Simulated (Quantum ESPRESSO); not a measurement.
# Electron bands of MoS₂

A single layer of MoS₂ with a hexagonal cell, 3.1 Å from its lowest to its highest nuclei; a = 3.185 Å in the plane. These bands were calculated in Quantum ESPRESSO with the PBE functional (a plane-wave cutoff of 980 eV). Dots are the computed points. Zero is the top of the valence band.

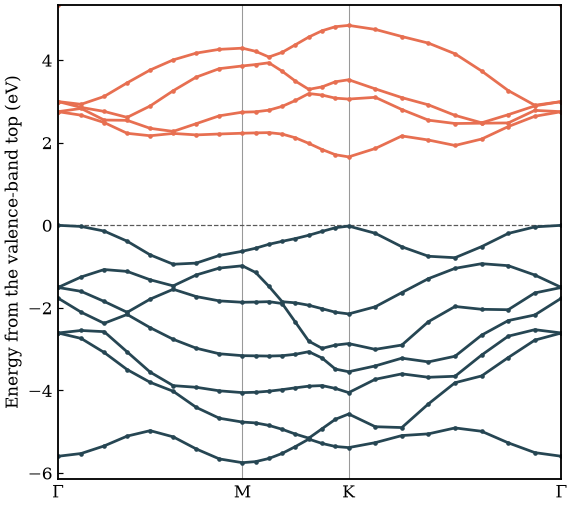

Along this path the valence-band top lies at Γ and the conduction-band bottom at K. The gap between them is 1.66 eV and indirect; the smallest vertical gap is 1.68 eV, at K. The uppermost set of filled bands, seven in number, spans 5.7 eV on these lines. PBE as a rule gives too small a gap, so the measured one is probably larger. The run leaves out spin–orbit coupling, which splits some of these bands by up to a few tenths of an eV.

Measured cost of this study's runs, whether or not they are used above (Quantum ESPRESSO's pw.x, PBE, MoS2, 3 atoms, cutoff 72 Ry), all on 4 MPI ranks of Arm Neoverse V1, shared host:

| run | k-mesh | wall time |
| --- | --- | --- |
| SCF | 12×12×1 | 20 s |
| bands at fixed density | – | 9.4 s |

Each time is that of one step. Some steps read the files of earlier runs, which need not all be listed here.

[This study's Quantum ESPRESSO runs used version 7.5.]
